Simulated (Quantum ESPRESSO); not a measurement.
# Si: band edges, effective masses and transport, part 4 of 5

Wanted: the gap, valleys, effective masses and constant-relaxation-time transport of Si.

Quantum ESPRESSO 7.5; DFT PBEsol, scalar-relativistic, plane waves, GBRV ultrasoft pseudopotentials.

So far, gap on the ground-state mesh (eV): step 2 (a first look on a coarse mesh) 0.594; step 3 (relaxation) 0.476. The relaxed cell has a = 5.432 Å (conventional setting).

## 6. Bands along a path

Eigenvalues along a path through the zone show the dispersion between the points of the mesh.

A path through the symmetry points, for the eye.

bands.in

```
&CONTROL
  verbosity = 'high'
  calculation = 'bands'
  prefix      = 'x'
  outdir      = './tmp'
  pseudo_dir  = './pseudo'
/
&SYSTEM
  nbnd = 12
  ibrav       = 0
  nat         = 2
  ntyp        = 1
  ecutwfc     = 40.0
  ecutrho     = 240.0
  occupations = 'fixed'
/
&ELECTRONS
  diago_full_acc = .true.
  diago_thr_init = 1.0d-9
  conv_thr         = 1.0d-12
  mixing_beta      = 0.7
  electron_maxstep = 100
/
ATOMIC_SPECIES
 Si     28.0850  Si.upf
CELL_PARAMETERS angstrom
     0.000000000    2.716060276    2.716060276
     2.716060276    0.000000000    2.716060276
     2.716060276    2.716060276    0.000000000
ATOMIC_POSITIONS crystal
 Si     0.000000000   0.000000000   0.000000000
 Si     0.250000000   0.250000000   0.250000000
K_POINTS crystal
 50
   0.000000000  0.000000000  0.000000000 1
   0.062500000  0.000000000  0.062500000 1
   0.125000000  0.000000000  0.125000000 1
   0.187500000  0.000000000  0.187500000 1
   0.250000000  0.000000000  0.250000000 1
   0.312500000  0.000000000  0.312500000 1
   0.375000000  0.000000000  0.375000000 1
   0.437500000  0.000000000  0.437500000 1
      [... 42 more points cut here ...]
```

Started as:

```sh
OMP_NUM_THREADS=1 mpirun -n 4 pw.x -nk 4 -in bands.in > bands.out
```

The program printed:

```text
[banner, memory and clock lines left out]
Program PWSCF v.7.5

     Atomic positions and unit cell read from directory:
     ./tmp/x.save/

     Message from routine setup:
     using ibrav=0 with symmetry is DISCOURAGED, use correct ibrav instead

     G-vector sticks info

     bravais-lattice index     =            0
     lattice parameter (alat)  =       7.2586  a.u.
     unit-cell volume          =     270.4237 (a.u.)^3
     number of atoms/cell      =            2
     number of atomic types    =            1
     number of electrons       =         8.00
     number of Kohn-Sham states=           12
     kinetic-energy cutoff     =      40.0000  Ry
     charge density cutoff     =     240.0000  Ry
     Exchange-correlation= SLA  PW   PSX  PSC
                           (   1   4  10   8   0   0   0)

     celldm(1)=   7.258607  celldm(2)=   0.000000  celldm(3)=   0.000000
     celldm(4)=   0.000000  celldm(5)=   0.000000  celldm(6)=   0.000000

     crystal axes: (cart. coord. in units of alat)
               a(1) = (   0.000000   0.707107   0.707107 )
               a(2) = (   0.707107   0.000000   0.707107 )
               a(3) = (   0.707107   0.707107   0.000000 )

     reciprocal axes: (cart. coord. in units 2 pi/alat)
               b(1) = ( -0.707107  0.707107  0.707107 )
               b(2) = (  0.707107 -0.707107  0.707107 )
               b(3) = (  0.707107  0.707107 -0.707107 )

     PseudoPot. # 1 for Si read from file:
     ./pseudo/Si.upf
     Pseudo is Ultrasoft + core correction, Zval =  4.0
     Using radial grid of  899 points,  6 beta functions with:
                l(1) =   0
                l(2) =   0
                l(3) =   1
                l(4) =   1
                l(5) =   2
                l(6) =   2
     Q(r) pseudized with  8 coefficients,  rinner =    0.900   0.900   0.900
                                                       0.900   0.900

     atomic species   valence    mass     pseudopotential
     Si                4.00    28.08500     Si( 1.00)

     48 Sym. Ops., with inversion, found (24 have fractional translation)

   Cartesian axes

     site n.     atom                  positions (alat units)
         1        Si     tau(   1) = (   0.0000000   0.0000000   0.0000000  )
         2        Si     tau(   2) = (   0.3535534   0.3535534   0.3535534  )

   Crystallographic axes

     site n.     atom                  positions (cryst. coord.)
         1        Si     tau(   1) = (  0.0000000  0.0000000  0.0000000  )
         2        Si     tau(   2) = (  0.2500000  0.2500000  0.2500000  )

     number of k points=    50
                       cart. coord. in units 2pi/alat
        k(    1) = (   0.0000000   0.0000000   0.0000000), wk =   0.0400000
        k(    2) = (   0.0000000   0.0883883   0.0000000), wk =   0.0400000
        k(    3) = (   0.0000000   0.1767767   0.0000000), wk =   0.0400000
        k(    4) = (  -0.0000000   0.2651650   0.0000000), wk =   0.0400000
        k(    5) = (   0.0000000   0.3535534   0.0000000), wk =   0.0400000
        k(    6) = (   0.0000000   0.4419417  -0.0000000), wk =   0.0400000
        [...]

                       cryst. coord.
        k(    1) = (   0.0000000   0.0000000   0.0000000), wk =   0.0400000
        k(    2) = (   0.0625000   0.0000000   0.0625000), wk =   0.0400000
        k(    3) = (   0.1250000   0.0000000   0.1250000), wk =   0.0400000
        k(    4) = (   0.1875000   0.0000000   0.1875000), wk =   0.0400000
        k(    5) = (   0.2500000   0.0000000   0.2500000), wk =   0.0400000
        k(    6) = (   0.3125000   0.0000000   0.3125000), wk =   0.0400000
        [...]

     Dense  grid:    16889 G-vectors     FFT dimensions: (  36,  36,  36)

     Smooth grid:     9305 G-vectors     FFT dimensions: (  32,  32,  32)

     Dynamical RAM for                 wfc:       0.21 MB

     Dynamical RAM for     wfc (w. buffer):       0.21 MB

     Dynamical RAM for           str. fact:       0.26 MB

     Dynamical RAM for           local pot:       0.00 MB

     Dynamical RAM for          nlocal pot:       0.63 MB

     Dynamical RAM for                qrad:       1.24 MB

     Dynamical RAM for          rho,v,vnew:       1.84 MB

     Dynamical RAM for           G-vectors:       1.04 MB

     Dynamical RAM for          h,s,v(r/c):       0.03 MB

     Dynamical RAM for          <psi|beta>:       0.01 MB

     Dynamical RAM for                 psi:       0.42 MB

     Dynamical RAM for                hpsi:       0.42 MB

     Dynamical RAM for                spsi:       0.42 MB

     Dynamical RAM for      wfcinit/wfcrot:       0.43 MB

     Dynamical RAM for           addusdens:      12.30 MB

     The potential is recalculated from file :
     ./tmp/x.save/charge-density

     Starting wfcs are    8 randomized atomic wfcs +    4 random wfcs

     Band Structure Calculation
     Davidson diagonalization with overlap

     Computing kpt #:     1  of    13 on this pool

     Computing kpt #:     2  of    13 on this pool

     Computing kpt #:     3  of    13 on this pool

     Computing kpt #:     4  of    13 on this pool

     Computing kpt #:     5  of    13 on this pool

     Computing kpt #:     6  of    13 on this pool

     Computing kpt #:     7  of    13 on this pool

     Computing kpt #:     8  of    13 on this pool

     Computing kpt #:     9  of    13 on this pool

     Computing kpt #:    10  of    13 on this pool

     Computing kpt #:    11  of    13 on this pool

     Computing kpt #:    12  of    13 on this pool

     Computing kpt #:    13  of    13 on this pool

     ethr =  1.00E-09,  avg # of iterations = 35.9

     End of band structure calculation

          k = 0.0000 0.0000 0.0000 (  1139 PWs)   bands (ev):

    -5.8430   6.1395   6.1395   6.1395   8.6600   8.6600   8.6600   9.4387
    13.8404  13.8404  13.8493  17.2412

          k = 0.0000 0.0884 0.0000 (  1183 PWs)   bands (ev):

    -5.7744   5.7157   5.8722   5.8722   8.4911   9.0109   9.0109   9.8427
    13.3363  13.9159  14.1528  17.3611

          k = 0.0000 0.1768 0.0000 (  1163 PWs)   bands (ev):

    -5.5694   4.7999   5.3224   5.3224   8.0856   9.8088   9.8088  10.4718
    12.5840  14.1423  14.9576  17.7182

          k =-0.0000 0.2652 0.0000 (  1170 PWs)   bands (ev):

    -5.2296   3.7315   4.7458   4.7458   7.6118  10.1163  10.7916  10.7916
    12.9647  14.5193  16.0797  18.2978

     [... levels at further points cut ...]
          k = 0.0000 0.7071 0.0000 (  1162 PWs)   bands (ev):

    -1.6877  -1.6877   3.2676   3.2676   6.7395   6.7395  16.1873  16.1873
    17.0733  17.0733  18.6304  18.6304

     XML data file, pseudopotentials, collected wavefunctions
```

Run time: 3 s. Hardware: 4 MPI ranks of Arm Neoverse V1, shared host; peak memory 0.08 GiB; 12 s of CPU time.

Electronic bands along the path, in eV, zero at the Fermi or highest occupied level of the dense run; v1 is the highest filled band, c1 the lowest empty one:

| point | v3 | v2 | v1 | c1 | c2 | c3 | c4 |
| --- | --- | --- | --- | --- | --- | --- | --- |
| Γ | 0.00 | 0.00 | 0.00 | 2.52 | 2.52 | 2.52 | 3.30 |
| X | -7.83 | -2.87 | -2.87 | 0.60 | 0.60 | 10.05 | 10.05 |
| U | -7.24 | -4.36 | -2.44 | 1.10 | 4.05 | 7.42 | 7.95 |
| jump to K | -7.24 | -4.36 | -2.44 | 1.10 | 4.05 | 7.42 | 7.95 |
| Γ | 0.00 | 0.00 | 0.00 | 2.52 | 2.52 | 2.52 | 3.30 |
| L | -7.01 | -1.20 | -1.20 | 1.46 | 3.28 | 3.28 | 7.52 |
| W | -7.66 | -3.90 | -3.90 | 4.18 | 4.18 | 4.94 | 4.94 |
| X | -7.83 | -2.87 | -2.87 | 0.60 | 0.60 | 10.05 | 10.05 |

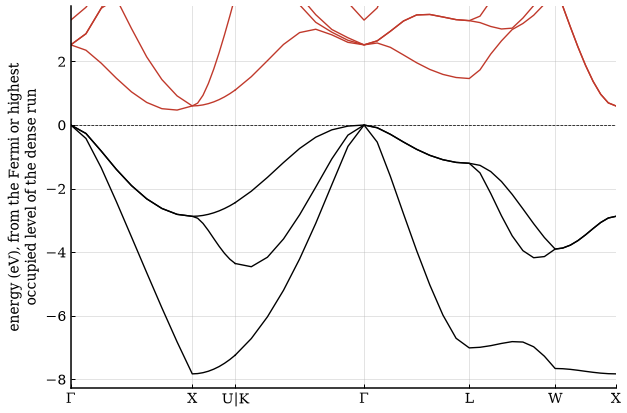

Electronic bands along the path; lines of filled and empty bands in two colours.

The path shows an indirect gap of 0.47 eV (valence top at Γ, conduction bottom between Γ and X). The least direct gap is 2.52 eV.

## 7. Locating the extrema

An extremum need not lie on a mesh point. Small steps around each candidate give slope and curvature, and a Newton step moves towards the true extremum.

bands.in

```
&CONTROL
  verbosity = 'high'
  calculation = 'bands'
  prefix      = 'x'
  outdir      = './tmp'
  pseudo_dir  = './pseudo'
/
&SYSTEM
  nbnd = 12
  ibrav       = 0
  nat         = 2
  ntyp        = 1
  ecutwfc     = 40.0
  ecutrho     = 240.0
  occupations = 'fixed'
/
&ELECTRONS
  diago_full_acc = .true.
  diago_thr_init = 1.0d-9
  conv_thr         = 1.0d-12
  mixing_beta      = 0.7
  electron_maxstep = 100
/
ATOMIC_SPECIES
 Si     28.0850  Si.upf
CELL_PARAMETERS angstrom
     0.000000000    2.716060276    2.716060276
     2.716060276    0.000000000    2.716060276
     2.716060276    2.716060276    0.000000000
ATOMIC_POSITIONS crystal
 Si     0.000000000   0.000000000   0.000000000
 Si     0.250000000   0.250000000   0.250000000
K_POINTS crystal
 19
   0.000000000  0.444444444  0.444444444 1
   0.000000000  0.468500706  0.468500706 1
   0.024056261  0.444444444  0.468500706 1
   0.024056261  0.468500706  0.444444444 1
   0.017010345  0.461454790  0.478465135 1
  -0.017010345  0.461454790  0.444444444 1
   0.017010345  0.478465135  0.461454790 1
  -0.017010345  0.444444444  0.461454790 1
   0.034020691  0.461454790  0.461454790 1
   0.000000000  0.427434099  0.461454790 1
   0.000000000  0.420388183  0.420388183 1
  -0.024056261  0.444444444  0.420388183 1
  -0.024056261  0.420388183  0.444444444 1
  -0.017010345  0.427434099  0.410423754 1
   0.017010345  0.427434099  0.444444444 1
  -0.017010345  0.410423754  0.427434099 1
   0.017010345  0.444444444  0.427434099 1
  -0.034020691  0.427434099  0.427434099 1
   0.000000000  0.461454790  0.427434099 1
```

The program printed:

```text
[banner, memory and clock lines left out]
Program PWSCF v.7.5

     Atomic positions and unit cell read from directory:
     ./tmp/x.save/

     Message from routine setup:
     using ibrav=0 with symmetry is DISCOURAGED, use correct ibrav instead

     G-vector sticks info

     bravais-lattice index     =            0
     lattice parameter (alat)  =       7.2586  a.u.
     unit-cell volume          =     270.4237 (a.u.)^3
     number of atoms/cell      =            2
     number of atomic types    =            1
     number of electrons       =         8.00
     number of Kohn-Sham states=           12
     kinetic-energy cutoff     =      40.0000  Ry
     charge density cutoff     =     240.0000  Ry
     Exchange-correlation= SLA  PW   PSX  PSC
                           (   1   4  10   8   0   0   0)

     celldm(1)=   7.258607  celldm(2)=   0.000000  celldm(3)=   0.000000
     celldm(4)=   0.000000  celldm(5)=   0.000000  celldm(6)=   0.000000

     crystal axes: (cart. coord. in units of alat)
               a(1) = (   0.000000   0.707107   0.707107 )
               a(2) = (   0.707107   0.000000   0.707107 )
               a(3) = (   0.707107   0.707107   0.000000 )

     reciprocal axes: (cart. coord. in units 2 pi/alat)
               b(1) = ( -0.707107  0.707107  0.707107 )
               b(2) = (  0.707107 -0.707107  0.707107 )
               b(3) = (  0.707107  0.707107 -0.707107 )

     PseudoPot. # 1 for Si read from file:
     ./pseudo/Si.upf
     Pseudo is Ultrasoft + core correction, Zval =  4.0
     Using radial grid of  899 points,  6 beta functions with:
                l(1) =   0
                l(2) =   0
                l(3) =   1
                l(4) =   1
                l(5) =   2
                l(6) =   2
     Q(r) pseudized with  8 coefficients,  rinner =    0.900   0.900   0.900
                                                       0.900   0.900

     atomic species   valence    mass     pseudopotential
     Si                4.00    28.08500     Si( 1.00)

     48 Sym. Ops., with inversion, found (24 have fractional translation)

   Cartesian axes

     site n.     atom                  positions (alat units)
         1        Si     tau(   1) = (   0.0000000   0.0000000   0.0000000  )
         2        Si     tau(   2) = (   0.3535534   0.3535534   0.3535534  )

   Crystallographic axes

     site n.     atom                  positions (cryst. coord.)
         1        Si     tau(   1) = (  0.0000000  0.0000000  0.0000000  )
         2        Si     tau(   2) = (  0.2500000  0.2500000  0.2500000  )

     number of k points=    19
                       cart. coord. in units 2pi/alat
        k(    1) = (   0.6285394   0.0000000  -0.0000000), wk =   0.1052632
        k(    2) = (   0.6625601  -0.0000000   0.0000000), wk =   0.1052632
        k(    3) = (   0.6285394   0.0340207  -0.0000000), wk =   0.1052632
        k(    4) = (   0.6285394  -0.0000000   0.0340207), wk =   0.1052632
        k(    5) = (   0.6525956   0.0240563   0.0000000), wk =   0.1052632
        k(    6) = (   0.6525956  -0.0240563   0.0000000), wk =   0.1052632
        [...]

                       cryst. coord.
        k(    1) = (   0.0000000   0.4444444   0.4444444), wk =   0.1052632
        k(    2) = (  -0.0000000   0.4685007   0.4685007), wk =   0.1052632
        k(    3) = (   0.0240563   0.4444444   0.4685007), wk =   0.1052632
        k(    4) = (   0.0240563   0.4685007   0.4444444), wk =   0.1052632
        k(    5) = (   0.0170103   0.4614548   0.4784651), wk =   0.1052632
        k(    6) = (  -0.0170103   0.4614548   0.4444444), wk =   0.1052632
        [...]

     Dense  grid:    16889 G-vectors     FFT dimensions: (  36,  36,  36)

     Smooth grid:     9305 G-vectors     FFT dimensions: (  32,  32,  32)

     Dynamical RAM for                 wfc:       0.21 MB

     Dynamical RAM for     wfc (w. buffer):       0.21 MB

     Dynamical RAM for           str. fact:       0.26 MB

     Dynamical RAM for           local pot:       0.00 MB

     Dynamical RAM for          nlocal pot:       0.63 MB

     Dynamical RAM for                qrad:       1.24 MB

     Dynamical RAM for          rho,v,vnew:       1.84 MB

     Dynamical RAM for           G-vectors:       1.04 MB

     Dynamical RAM for          h,s,v(r/c):       0.03 MB

     Dynamical RAM for          <psi|beta>:       0.01 MB

     Dynamical RAM for                 psi:       0.42 MB

     Dynamical RAM for                hpsi:       0.42 MB

     Dynamical RAM for                spsi:       0.42 MB

     Dynamical RAM for      wfcinit/wfcrot:       0.43 MB

     Dynamical RAM for           addusdens:      12.30 MB

     The potential is recalculated from file :
     ./tmp/x.save/charge-density

     Starting wfcs are    8 randomized atomic wfcs +    4 random wfcs

     Band Structure Calculation
     Davidson diagonalization with overlap

     Computing kpt #:     1  of     5 on this pool

     Computing kpt #:     2  of     5 on this pool

     Computing kpt #:     3  of     5 on this pool

     Computing kpt #:     4  of     5 on this pool

     Computing kpt #:     5  of     5 on this pool

     ethr =  1.00E-09,  avg # of iterations = 36.3

     End of band structure calculation

          k = 0.6285 0.0000-0.0000 (  1154 PWs)   bands (ev):

    -2.5156  -0.7956   3.3165   3.3165   6.6155   7.0105  15.4348  15.4348
    17.6334  17.8411  17.8411  18.1442

          k = 0.6626-0.0000 0.0000 (  1162 PWs)   bands (ev):

    -2.1658  -1.1890   3.2833   3.2833   6.6518   6.8745  15.8579  15.8579
    17.4084  17.4084  18.0513  18.5709

          k = 0.6285 0.0340-0.0000 (  1154 PWs)   bands (ev):

    -2.5097  -0.7958   3.2790   3.2920   6.6762   7.0637  15.2577  15.4338
    17.6056  17.7103  17.7900  18.3021

          k = 0.6285-0.0000 0.0340 (  1154 PWs)   bands (ev):

    -2.5097  -0.7958   3.2790   3.2920   6.6762   7.0637  15.2577  15.4338
    17.6056  17.7103  17.7900  18.3021

     [... levels at further points cut ...]
          k = 0.6285-0.0241 0.0241 (  1154 PWs)   bands (ev):

    -2.5098  -0.7958   3.2476   3.3246   6.6701   7.0688  15.3343  15.3516
    17.6751  17.6958  17.7547  18.2732

     XML data file, pseudopotentials, collected wavefunctions
```

It took 1.6 s on 4 MPI ranks; peak memory 0.08 GiB.

## 8. Search between mesh points

bands.in

```
&CONTROL
  verbosity = 'high'
  calculation = 'bands'
  prefix      = 'x'
  outdir      = './tmp'
  pseudo_dir  = './pseudo'
/
&SYSTEM
  nbnd = 12
  ibrav       = 0
  nat         = 2
  ntyp        = 1
  ecutwfc     = 40.0
  ecutrho     = 240.0
  occupations = 'fixed'
/
&ELECTRONS
  diago_full_acc = .true.
  diago_thr_init = 1.0d-9
  conv_thr         = 1.0d-12
  mixing_beta      = 0.7
  electron_maxstep = 100
/
ATOMIC_SPECIES
 Si     28.0850  Si.upf
CELL_PARAMETERS angstrom
     0.000000000    2.716060276    2.716060276
     2.716060276    0.000000000    2.716060276
     2.716060276    2.716060276    0.000000000
ATOMIC_POSITIONS crystal
 Si     0.000000000   0.000000000   0.000000000
 Si     0.250000000   0.250000000   0.250000000
K_POINTS crystal
 19
   0.000000000  0.425271625  0.425271625 1
   0.000000000  0.433290379  0.433290379 1
   0.008018754  0.425271625  0.433290379 1
   0.008018754  0.433290379  0.425271625 1
   0.005670115  0.430941740  0.436611855 1
  -0.005670115  0.430941740  0.425271625 1
   0.005670115  0.436611855  0.430941740 1
  -0.005670115  0.425271625  0.430941740 1
   0.011340230  0.430941740  0.430941740 1
   0.000000000  0.419601510  0.430941740 1
   0.000000000  0.417252871  0.417252871 1
  -0.008018754  0.425271625  0.417252871 1
  -0.008018754  0.417252871  0.425271625 1
  -0.005670115  0.419601510  0.413931395 1
   0.005670115  0.419601510  0.425271625 1
  -0.005670115  0.413931395  0.419601510 1
   0.005670115  0.425271625  0.419601510 1
  -0.011340230  0.419601510  0.419601510 1
   0.000000000  0.430941740  0.419601510 1
```

The program printed:

```text
[banner, memory and clock lines left out]
Program PWSCF v.7.5

     Atomic positions and unit cell read from directory:
     ./tmp/x.save/

     Message from routine setup:
     using ibrav=0 with symmetry is DISCOURAGED, use correct ibrav instead

     G-vector sticks info

     bravais-lattice index     =            0
     lattice parameter (alat)  =       7.2586  a.u.
     unit-cell volume          =     270.4237 (a.u.)^3
     number of atoms/cell      =            2
     number of atomic types    =            1
     number of electrons       =         8.00
[...]
17.4468  17.9369  18.0515  18.0515

          k = 0.6014 0.0113-0.0000 (  1152 PWs)   bands (ev):

    -2.7834  -0.4755   3.3516   3.3535   6.6120   7.1456  15.0584  15.0789
    17.3256  17.7900  18.1726  18.2091

          k = 0.6014-0.0000 0.0113 (  1152 PWs)   bands (ev):

    -2.7834  -0.4755   3.3516   3.3535   6.6120   7.1456  15.0584  15.0789
    17.3256  17.7900  18.1726  18.2091

     [... levels at further points cut ...]
          k = 0.6014-0.0080 0.0080 (  1152 PWs)   bands (ev):

    -2.7834  -0.4755   3.3483   3.3569   6.6120   7.1456  15.0680  15.0692
    17.3259  17.7896  18.1893  18.1924

     XML data file, pseudopotentials, collected wavefunctions
```

Wall time 1.6 s (4 MPI ranks); peak memory 0.08 GiB.

(Continued in part 5 of 5.)

[Launcher and loader lines and one remark on files are left out of these logs.]

[Logs are printed without paths, hosts, clocks, repeated set-up lines and the standing remarks that a program may print on its own settings, such as how far it seeks lower states.]

[Hosts, paths, dates, database ids (printed as entryN), source tags and the programs' standing remarks are cut or masked in the printed files.]
